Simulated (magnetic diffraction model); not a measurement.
# NiH₁₂TeO₉: nuclear and magnetic neutron lines

A calculated neutron powder pattern of NiH₁₂TeO₉, trigonal, space group R3 (No. 146), a = 8.702 Å and c = 9.314 Å, at a wavelength of 1.909 Å. The crystal is hypothetical, and its magnetic structure is assumed: collinear order with propagation vector (½, ½, 0), moments of 1.65 μ_B on Ni along [1 0 1]; form factor of Ni²⁺. Intensities are relative to the strongest nuclear line (100).

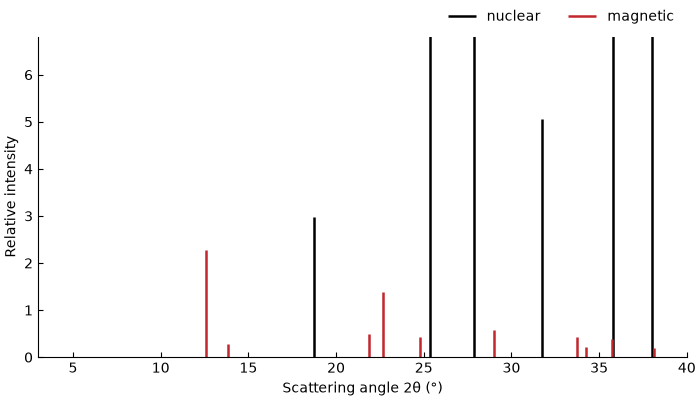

Order with this vector puts magnetic lines where the nuclei give none: the strongest in the plot, ½ ½ 0, is at 12.6°, followed by −½ 3/2 1 at 22.7°. Past 25° no magnetic part reaches 26 % of the strongest one here. Two things weaken it with growing angle: the geometric (Lorentz) factor of a powder pattern, and the form factor of the magnetic electrons. The scale is enlarged, so strong nuclear lines run off the top.
